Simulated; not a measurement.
# KF: one candidate structure

Aim: relax KF from this start, random cell without symmetry, and see where it ends.

Computed with an electronic-structure code (DFT PBE, scalar-relativistic, plane waves, PAW, unless a step's input says otherwise).

### 1 The system as given

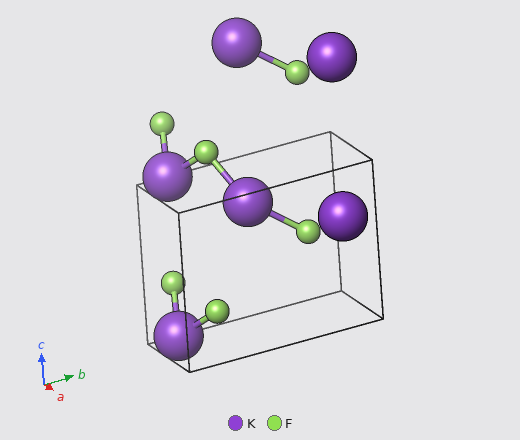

The starting structure, seen slightly off an axis (potassium purple, fluorine green). 1×1×2 cells are drawn.

Coordinates:

```
K F
1.0
     5.59497    0.00000    0.00000
     2.39149    5.63794    0.00000
    -1.48489    1.43881    4.32158
K F
3 3
Direct
  0.58246 0.43938 0.84930
  0.96622 0.83872 0.69292
  0.46312 0.06576 0.11246
  0.63399 0.23564 0.23960
  0.30600 0.08842 0.40844
  0.37704 0.77668 0.51329
```

### 2 Coarse relaxation

input.yaml reads:

```yaml
crystal:
  lattice:
    - [5.5949740055, 0.0, 0.0]
    - [2.3914898952, 5.6379448192, 0.0]
    - [-1.4848926285, 1.4388112042, 4.3215806208]
  atoms:
    - { symbol: K, position: [0.5824646889, 0.4393842332, 0.8492951795] }
    - { symbol: K, position: [0.9662156544, 0.838718289, 0.6929244962] }
    - { symbol: K, position: [0.4631230334, 0.0657644886, 0.1124614787] }
    - { symbol: F, position: [0.6339945311, 0.2356368965, 0.2395969032] }
    - { symbol: F, position: [0.3059970959, 0.0884218175, 0.4084369537] }
    - { symbol: F, position: [0.3770443527, 0.7766804245, 0.5132882545] }
basis:
  ecutwfc: 420
kpoints:
  mp_grid: { grid: [4, 4, 4] }
hamiltonian:
  xc: pbe
scf:
  occupations: { method: gaussian, width: 0.1 }
  lower_state_search: "off"
output:
  forces: true
  stress: true
  eigenvalues: true
relax:
  adjacent_minimum: "off"
  f_tol: 0.04
  max_steps: 70
  cell: { stress_tol: 0.4 }
```

Launch:

```console
> dft run input.yaml --threads 1 --pin off --max-ram 2560MiB --backend cpu --events-out ev --progress --plain --runs-dir out
```

What it wrote:

```text
Warning: RAYON_NUM_THREADS=1 ignored (pool sized by the plan → 1); use --threads N
Engine: dft, x86_64-unknown-linux-gnu
Pseudopotentials: kind: paw
Pseudopotential: K, paw, valence charge 9, recommended cutoff 420 eV (normal), K.paw
Pseudopotential: F, paw, valence charge 7, recommended cutoff 420 eV (normal), F.paw
Functional definition: PBE
  parameter kappa = 0.804
  parameter beta = 0.06672455060314922
  exchange = pbe_x(kappa = kappa, mu = beta*pi^2/3)
  correlation = pbe_c(beta = beta)
Crystal: 6 atoms, lattice volume = 136.321 Å³
Basis set: ecut = 420 eV, 2645 PW (Γ), exchange–correlation on 80×90×72 points (8 copies of the dense FFT grid, shifted against one another)
Bands: 30, of which v1, the nominal top of the filled ones, is band 24 counted from 1 (23 counted from 0)
Symmetry: 1 space group operations
Space group: P1 (ITA 1), of the structure as read, at distance tolerance 5.1e-5 Å
k-points: 36 of 64 (time reversal used)
Non-local potential: K, projectors of the file, l = 0: 3, l = 1: 2, l = 2: 2
Non-local potential: F, projectors of the file, l = 0: 2, l = 1: 2, l = 2: 1
PAW form: soft (Blöchl's): semilocal exchange-correlation on the pseudo side does not see the compensation charge
PAW one-centre angular grid: K, 110 points (default); XC on 64 Gauss nodes
PAW one-centre angular grid: F, 110 points (default); XC on 64 Gauss nodes
Initial density: superposition of atomic densities (neutral atoms: chi_scale 0, normalization atom), corrected by the library's trained network
Initial wavefunctions: pseudopotential atomic-orbital guess
Functional: x = pbe(κ = 0.804, μ = 0.2195149727645171), c = pbe(β = 0.06672455060314922)
SCF iter   1: F=—  HF=-7034.746130 eV  |F-HF|=—  |Δ(HF+E_count)|=         —  Δρ=9.06e-3  dr2=9.61e-2  ethr=1.77e-3  ⟨swp⟩=7.2  Hψ=5550  notcnv=0
preconditioner: auto → Resta (q_TF=auto, 2.293 Å⁻¹)  ε∞=3.0  [insulator: Δε(μ)=0.528 eV  Ē_g=14.599 eV  σ=0.100 eV  W_gap=1.00  n_scr=24 (ndim 8)  ℏωp=20.6 eV  f_vac=0.312  D(μ)=0.00/eV (n_scr^D=0)  ε∞_Penn≈3.0]
SCF iter   2: F=—  HF=-7034.734804 eV  |F-HF|=—  |Δ(HF+E_count)|=   1.13e-2  Δρ=6.06e-3  dr2=2.92e-2  ethr=2.00e-4  ⟨swp⟩=2.0  Hψ=2241  notcnv=0  defer=48
SCF iter   3: F=—  HF=-7034.731792 eV  |F-HF|=—  |Δ(HF+E_count)|=   3.01e-3  Δρ=2.36e-3  dr2=7.24e-3  ethr=6.09e-5  ⟨swp⟩=2.0  Hψ=1662  notcnv=0  defer=48
SCF iter   4: F=—  HF=-7034.733381 eV  |F-HF|=—  |Δ(HF+E_count)|=   1.59e-3  Δρ=1.35e-3  dr2=2.22e-3  ethr=1.51e-5  ⟨swp⟩=2.0  Hψ=1382  notcnv=0  defer=48
SCF iter   5: F=—  HF=-7034.733596 eV  |F-HF|=—  |Δ(HF+E_count)|=   2.14e-4  Δρ=3.28e-4  dr2=1.84e-4  ethr=4.62e-6  ⟨swp⟩=2.0  Hψ=1711  notcnv=0  defer=48
SCF iter   6: F=—  HF=-7034.733856 eV  |F-HF|=—  |Δ(HF+E_count)|=   2.60e-4  Δρ=1.58e-4  dr2=3.66e-5  ethr=3.83e-7  ⟨swp⟩=2.0  Hψ=1351  notcnv=0  defer=48
SCF iter   7: F=—  HF=-7034.733892 eV  |F-HF|=—  |Δ(HF+E_count)|=   3.63e-5  Δρ=7.12e-5  dr2=5.23e-6  ethr=7.62e-8  ⟨swp⟩=2.0  Hψ=1837  notcnv=0  defer=54
SCF iter   8: F=—  HF=-7034.733897 eV  |F-HF|=—  |Δ(HF+E_count)|=   5.52e-6  Δρ=1.69e-5  dr2=6.23e-7  ethr=1.09e-8  ⟨swp⟩=2.0  Hψ=1783  notcnv=0  defer=54
SCF iter   9: F=-7034.733899 eV  HF=-7034.733899 eV  |F-HF|=7.22e-8  |Δ(HF+E_count)|=   1.15e-6  Δρ=3.88e-6  dr2=3.76e-8  ethr=2.08e-10  ⟨swp⟩=8.3  Hψ=5351  notcnv=0
SCF 1 converged in 9 iterations: F = -7034.733899 eV  dr2 = 3.76e-8
relax step   1: F+E_penalty+E_count = -7034.73389859 eV  Δ(F+E_penalty+E_count) = +0.000e0 eV  max|allowed force component| = 1.037e1 eV/Å  Δτ_max = 0.0000 Å  P = +26.467 GPa  Ω = 136.321 Å³  (9 SCF iters, dr2 threshold 1.00e-7 eV, accepted)
[... from here on, the SCF cycles and remarks between the steps are left out ...]
relax step   2: F+E_penalty+E_count = -7039.90860379 eV  Δ(F+E_penalty+E_count) = -5.175e0 eV  max|allowed force component| = 4.682e0 eV/Å  Δτ_max = 0.1948 Å  P = +11.862 GPa  Ω = 142.884 Å³  energy of the carried Pulay correction = -9.239e-3 eV  (9 SCF iters, dr2 threshold 6.00e-7 eV, accepted)
relax step   3: F+E_penalty+E_count = -7042.09634499 eV  Δ(F+E_penalty+E_count) = -2.188e0 eV  max|allowed force component| = 2.430e0 eV/Å  Δτ_max = 0.1926 Å  P = +5.198 GPa  Ω = 147.026 Å³  energy of the carried Pulay correction = -1.485e-2 eV  (8 SCF iters, dr2 threshold 6.00e-7 eV, accepted)
relax step   4: F+E_penalty+E_count = -7043.22672302 eV  Δ(F+E_penalty+E_count) = -1.130e0 eV  max|allowed force component| = 1.369e0 eV/Å  Δτ_max = 0.1996 Å  P = +2.125 GPa  Ω = 148.527 Å³  energy of the carried Pulay correction = -1.684e-2 eV  (8 SCF iters, dr2 threshold 6.00e-7 eV, accepted)
relax step   5: F+E_penalty+E_count = -7043.88752963 eV  Δ(F+E_penalty+E_count) = -6.608e-1 eV  max|allowed force component| = 8.121e-1 eV/Å  Δτ_max = 0.1948 Å  P = +0.854 GPa  Ω = 148.755 Å³  energy of the carried Pulay correction = -1.714e-2 eV  (8 SCF iters, dr2 threshold 6.00e-7 eV, accepted)
relax step   6: F+E_penalty+E_count = -7044.33438731 eV  Δ(F+E_penalty+E_count) = -4.469e-1 eV  max|allowed force component| = 6.795e-1 eV/Å  Δτ_max = 0.2000 Å  P = +0.634 GPa  Ω = 146.077 Å³  energy of the carried Pulay correction = -1.358e-2 eV  (8 SCF iters, dr2 threshold 6.00e-7 eV, accepted)
relax step   7: F+E_penalty+E_count = -7044.70554452 eV  Δ(F+E_penalty+E_count) = -3.712e-1 eV  max|allowed force component| = 5.560e-1 eV/Å  Δτ_max = 0.1920 Å  P = +0.543 GPa  Ω = 143.473 Å³  energy of the carried Pulay correction = -1.005e-2 eV  (8 SCF iters, dr2 threshold 6.00e-7 eV, accepted)
relax step   8: F+E_penalty+E_count = -7044.97379516 eV  Δ(F+E_penalty+E_count) = -2.683e-1 eV  max|allowed force component| = 4.774e-1 eV/Å  Δτ_max = 0.1946 Å  P = +0.441 GPa  Ω = 140.794 Å³  energy of the carried Pulay correction = -6.344e-3 eV  (8 SCF iters, dr2 threshold 6.00e-7 eV, accepted)
relax step   9: F+E_penalty+E_count = -7045.20878657 eV  Δ(F+E_penalty+E_count) = -2.350e-1 eV  max|allowed force component| = 4.327e-1 eV/Å  Δτ_max = 0.2000 Å  P = +0.336 GPa  Ω = 137.104 Å³  energy of the carried Pulay correction = -1.127e-3 eV  (8 SCF iters, dr2 threshold 6.00e-7 eV, accepted)
relax step  10: F+E_penalty+E_count = -7045.43427853 eV  Δ(F+E_penalty+E_count) = -2.255e-1 eV  max|allowed force component| = 3.335e-1 eV/Å  Δτ_max = 0.2000 Å  P = +0.178 GPa  Ω = 133.043 Å³  energy of the carried Pulay correction = +4.782e-3 eV  (8 SCF iters, dr2 threshold 6.00e-7 eV, accepted)
relax step  11: F+E_penalty+E_count = -7045.63043614 eV  Δ(F+E_penalty+E_count) = -1.962e-1 eV  max|allowed force component| = 1.512e-1 eV/Å  Δτ_max = 0.2000 Å  P = -0.003 GPa  Ω = 128.751 Å³  energy of the carried Pulay correction = +1.122e-2 eV  (8 SCF iters, dr2 threshold 6.00e-7 eV, accepted)
relax step  12: F+E_penalty+E_count = -7045.74507521 eV  Δ(F+E_penalty+E_count) = -1.146e-1 eV  max|allowed force component| = 5.972e-2 eV/Å  Δτ_max = 0.2000 Å  P = -0.075 GPa  Ω = 125.421 Å³  energy of the carried Pulay correction = +1.637e-2 eV  (8 SCF iters, dr2 threshold 6.00e-7 eV, accepted)
relax step  13: F+E_penalty+E_count = -7045.79010155 eV  Δ(F+E_penalty+E_count) = -4.503e-2 eV  max|allowed force component| = 1.179e-1 eV/Å  Δτ_max = 0.2000 Å  P = -0.411 GPa  Ω = 122.748 Å³  energy of the carried Pulay correction = +2.059e-2 eV  (8 SCF iters, dr2 threshold 4.50e-7 eV, accepted)
relax step  14: F+E_penalty+E_count = -7045.85866966 eV  Δ(F+E_penalty+E_count) = -6.857e-2 eV  max|allowed force component| = 1.572e-1 eV/Å  Δτ_max = 0.1901 Å  P = -0.614 GPa  Ω = 119.660 Å³  energy of the carried Pulay correction = +2.558e-2 eV  (8 SCF iters, dr2 threshold 6.00e-7 eV, accepted)
relax step  15: F+E_penalty+E_count = -7045.95109187 eV  Δ(F+E_penalty+E_count) = -9.242e-2 eV  max|allowed force component| = 2.545e-1 eV/Å  Δτ_max = 0.1957 Å  P = +0.840 GPa  Ω = 115.171 Å³  energy of the carried Pulay correction = +3.306e-2 eV  (8 SCF iters, dr2 threshold 6.00e-7 eV, accepted)
relax step  16: F+E_penalty+E_count = -7046.05512643 eV  Δ(F+E_penalty+E_count) = -1.040e-1 eV  max|allowed force component| = 3.228e-1 eV/Å  Δτ_max = 0.1955 Å  P = +0.422 GPa  Ω = 114.929 Å³  energy of the carried Pulay correction = +3.347e-2 eV  (8 SCF iters, dr2 threshold 6.00e-7 eV, accepted)
relax step  17: F+E_penalty+E_count = -7046.09887623 eV  Δ(F+E_penalty+E_count) = -4.375e-2 eV  max|allowed force component| = 2.006e-1 eV/Å  Δτ_max = 0.1359 Å  P = +0.403 GPa  Ω = 114.644 Å³  energy of the carried Pulay correction = +3.395e-2 eV  (7 SCF iters, dr2 threshold 6.00e-7 eV, accepted)
relax step  18: F+E_penalty+E_count = -7046.18734687 eV  Δ(F+E_penalty+E_count) = -8.847e-2 eV  max|allowed force component| = 1.427e-2 eV/Å  Δτ_max = 0.1411 Å  P = -0.043 GPa  Ω = 114.341 Å³  energy of the carried Pulay correction = +3.447e-2 eV  (7 SCF iters, dr2 threshold 6.00e-7 eV, accepted)
relax step  19: F+E_penalty+E_count = -7046.19120232 eV  Δ(F+E_penalty+E_count) = -3.855e-3 eV  max|allowed force component| = 2.751e-3 eV/Å  Δτ_max = 0.0133 Å  P = -0.001 GPa  Ω = 114.037 Å³  energy of the carried Pulay correction = +3.499e-2 eV  (5 SCF iters, dr2 threshold 5.33e-7 eV, accepted)
relax step  20: F+E_penalty+E_count = -7046.32311804 eV  Δ(F+E_penalty+E_count) = -1.319e-1 eV  max|allowed force component| = 2.711e-3 eV/Å  Δτ_max = 0.0000 Å  P = +1.464 GPa  Ω = 114.037 Å³  stress off target by 3.27e0 GPa  SCF on the basis re-selected at this cell (its energy is not comparable with the rows above)  (6 SCF iters)
relax step  21: F+E_penalty+E_count = -7046.38203174 eV  Δ(F+E_penalty+E_count) = -5.891e-2 eV  max|allowed force component| = 4.621e-3 eV/Å  Δτ_max = 0.0028 Å  P = +0.321 GPa  Ω = 117.349 Å³  energy of the carried Pulay correction = -6.481e-3 eV  (6 SCF iters, dr2 threshold 6.00e-7 eV, accepted)
relax step  22: F+E_penalty+E_count = -7046.38449519 eV  Δ(F+E_penalty+E_count) = -2.463e-3 eV  max|allowed force component| = 6.088e-4 eV/Å  Δτ_max = 0.0018 Å  P = -0.036 GPa  Ω = 118.384 Å³  energy of the carried Pulay correction = -8.438e-3 eV  (5 SCF iters, dr2 threshold 6.00e-7 eV, accepted)
relax step  23: F+E_penalty+E_count = -7046.40504476 eV  Δ(F+E_penalty+E_count) = -2.055e-2 eV  max|allowed force component| = 6.198e-4 eV/Å  Δτ_max = 0.0000 Å  P = +0.266 GPa  Ω = 118.384 Å³  stress off target by 6.35e-1 GPa  SCF on the basis re-selected at this cell (its energy is not comparable with the rows above)  (5 SCF iters)
relax step  24: F+E_penalty+E_count = -7046.40669768 eV  Δ(F+E_penalty+E_count) = -1.653e-3 eV  max|allowed force component| = 8.756e-4 eV/Å  Δτ_max = 0.0004 Å  P = +0.075 GPa  Ω = 119.122 Å³  energy of the carried Pulay correction = -1.422e-3 eV  (4 SCF iters, dr2 threshold 6.00e-7 eV, accepted)
relax step  25: F+E_penalty+E_count = -7046.40847564 eV  Δ(F+E_penalty+E_count) = -1.778e-3 eV  max|allowed force component| = 8.924e-4 eV/Å  Δτ_max = 0.0000 Å  P = +0.085 GPa  Ω = 119.122 Å³  stress off target by 2.04e-1 GPa  SCF on the basis re-selected at this cell (its energy is not comparable with the rows above)  (5 SCF iters)
basis re-selected at this cell: Δ(F+E_penalty+E_count) = -1.778e-3 eV, ΔP = +0.010 GPa vs the last step (what re-selecting the basis moved, of the pressure what is left beyond the Pulay correction that the steps carried, after the strain that the cell walked since its last selection, with what the two solves' SCF thresholds leave and, on support functions, any second-order correction that the steps lacked; it is no measure of the basis error at this ecutwfc). This SCF's stress stands 2.04e-1 GPa from its target on what of the cell is left free (relax.cell.stress_tol is 4.00e-1 GPa) and its largest allowed force component is 8.92e-4 eV/Å (relax.f_tol is 4.00e-2 eV/Å): within both
SCF converged after 5 iterations
Free energy (F): -7046.408476 eV
Harris-Foulkes:  -7046.408476 eV  (|F-HF|=2.14e-10)
Internal energy: -7046.408476 eV  (E = F + TS)
E sigma→0 (E₀):  -7046.408476 eV
Fermi energy:    4.181030 eV
--- Per-component energies (eV) ---
  E_band       = -390.999602
  E_kinetic    = 1385.398778
  E_local      = -3395.032108  (includes V_loc(G=0)·N_el)
  E_nonlocal   = 257.677755
  E_hartree    = 1225.710840
  E_xc         = -648.942872
  E_vxc        = -806.614159  (∫ρ·V_xc dr)
  E_paw        = -2946.368444  (= ΣΔE_a)
  E_vpaw       = -283.857963  (= ΣTr[D̂ρ^β])
  E_aug_tail   = 0.006172  (compensation charges beyond the density's cutoff)
  E_ewald      = -2924.858596
  E_smearing   = -0.000000  (= −TS)
  E_closure    = -0.000000  (closes the sum)
  Σ components = -7046.408476   (vs F -7046.408476, Δ=0.00e0)
--- Forces (eV/Å), atoms counted from 1 ---
  atom   1  K      0.00023452     0.00073425    -0.00005671
  atom   2  K      0.00003073    -0.00089255     0.00010664
  atom   3  K     -0.00021263     0.00020370    -0.00014011
  atom   4  F     -0.00008236    -0.00024614     0.00001632
  atom   5  F      0.00011893    -0.00047153     0.00018977
  atom   6  F     -0.00008959     0.00067148    -0.00011642
  max |Σ_I F_I| component: 7.90e-7 eV/Å
--- Stress (GPa, compression-positive) ---
        0.173999       0.037041      -0.054512
        0.037041       0.050369      -0.022419
       -0.054512      -0.022419       0.029333
  P = ⅓ Tr σ = 0.0846 GPa (0.846 kbar)
--- Band table (eV; the first three rows and the last of 36) ---
  k-point 0: bands = ["-25.0466", "-24.9540", "-24.9534", "-17.4812", "-17.4806", "-17.4413", "-8.6717", "-8.6709", "-8.5330", "-8.5324", "-8.4218", "-8.4210", "-8.3254", "-8.3249", "-8.3232", "0.7416", "0.7422", "0.9479", "0.9486", "1.0035", "1.0039", "1.1887", "1.1901", "1.1956", "7.1664", "10.3437", "10.3447", "11.3418", "11.3422", "11.7236"]
[... 3 lines left out ...]
--- Relaxed structure (22 steps of the walk, 22 accepted, 3 SCFs on fresh bases) ---
  F+E_penalty+E_count = -7046.40847564 eV   max|allowed force component| = 8.924e-4 eV/Å   (the final SCF, on the basis selected at the relaxed cell)
  cell:  # Å, volume = 119.1220 Å³
    - [6.592614380916239, 0.21239631108345736, -0.4139716441294916]
    - [3.0319442663944223, 5.746518800796587, -1.2946493325602388]
    - [-2.0147972320152565, 0.5302428092727925, 3.2088850997172624]
  atoms:
    - { symbol: K, position: [0.6381391770770475, 0.40739735210098904, 0.8859899541597791] }
    - { symbol: K, position: [0.9714537482277806, 0.7408131549100341, 0.8860107765349681] }
    - { symbol: K, position: [0.3048282847392883, 0.07408867870105025, -0.11398975297730887] }
    - { symbol: F, position: [0.8048108507860188, 0.07411545629721904, 0.3860126241211763] }
    - { symbol: F, position: [0.1381093643445983, 0.4074644494854939, 0.3859807784688035] }
    - { symbol: F, position: [0.47149793122526634, 0.7407270578052141, 0.38599888549258143] }
```

It took 2.6 min on 1 thread of Intel Xeon 6975P-C (Granite Rapids), shared host; peak memory 0.47 GiB.

The steps of the relaxation:

| step | E - E(step 1) (eV/cell) | largest force component (eV/Å) | pressure (GPa) | volume (Å³) |
| --- | --- | --- | --- | --- |
| 1 | 0.0000 | 10.3742 | 26.47 | 136.32 |
| 2 | -5.1747 | 4.6817 | 11.86 | 142.88 |
| 3 | -7.3624 | 2.4301 | 5.20 | 147.03 |
| 4 | -8.4928 | 1.3686 | 2.13 | 148.53 |
| 5 | -9.1536 | 0.8121 | 0.85 | 148.76 |
| 6 | -9.6005 | 0.6795 | 0.63 | 146.08 |
| 7 | -9.9716 | 0.5560 | 0.54 | 143.47 |
| 8 | -10.2399 | 0.4774 | 0.44 | 140.79 |
| 9 | -10.4749 | 0.4327 | 0.34 | 137.10 |
| 10 | -10.7004 | 0.3335 | 0.18 | 133.04 |
| 11 | -10.8965 | 0.1512 | 0.00 | 128.75 |
| 12 | -11.0112 | 0.0597 | -0.08 | 125.42 |
| 13 | -11.0562 | 0.1179 | -0.41 | 122.75 |
| 14 | -11.1248 | 0.1572 | -0.61 | 119.66 |
| 15 | -11.2172 | 0.2545 | 0.84 | 115.17 |
| 16 | -11.3212 | 0.3228 | 0.42 | 114.93 |
| 17 | -11.3650 | 0.2006 | 0.40 | 114.64 |
| 18 | -11.4534 | 0.0143 | -0.04 | 114.34 |
| 19 | -11.4573 | 0.0028 | 0.00 | 114.04 |
| 20 | -11.5892 | 0.0027 | 1.46 | 114.04 |
| 21 | -11.6481 | 0.0046 | 0.32 | 117.35 |
| 22 | -11.6506 | 0.0006 | -0.04 | 118.38 |
| 23 | -11.6711 | 0.0006 | 0.27 | 118.38 |
| 24 | -11.6728 | 0.0009 | 0.07 | 119.12 |
| 25 | -11.6746 | 0.0009 | 0.08 | 119.12 |

Step 1 is the start. Steps 20, 23, 25 each repeat the geometry before them on a plane-wave basis chosen anew, so the energy can jump there without any move.

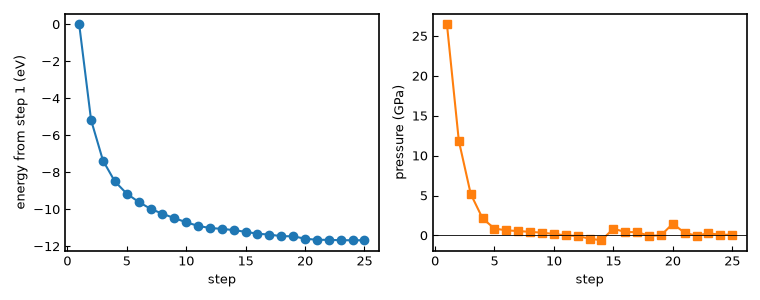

Energy and pressure along the relaxation.

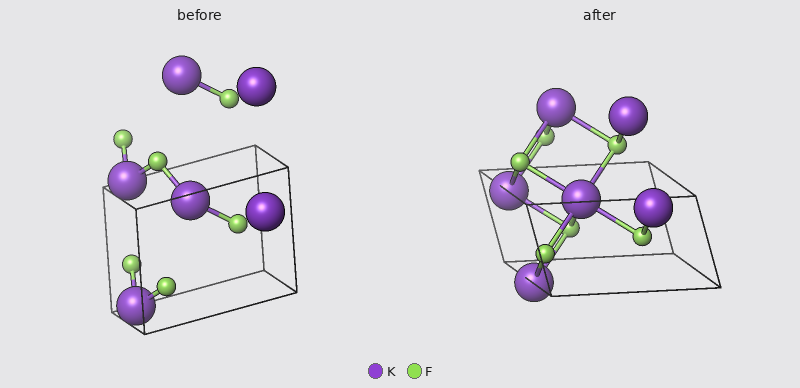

The structure before (left) and after (right) the relaxation, drawn at the same scale.

|  | before | after | change |
| --- | --- | --- | --- |
| a (Å) | 5.595 | 6.609 | +18.1 % |
| b (Å) | 6.124 | 6.625 | +8.2 % |
| c (Å) | 4.791 | 3.826 | -20.1 % |
| α (°) | 81.06 | 106.54 | +31.4 % |
| β (°) | 108.06 | 124.99 | +15.7 % |
| γ (°) | 67.01 | 60.22 | -10.1 % |
| volume (Å³/atom) | 22.72 | 19.85 | -12.6 % |
| shortest distance (Å) | 1.726 | 2.706 | +56.7 % |
| space group (0.01 Å) | P1 | R-3m | changed |

(Continued in part 2 of 2.)
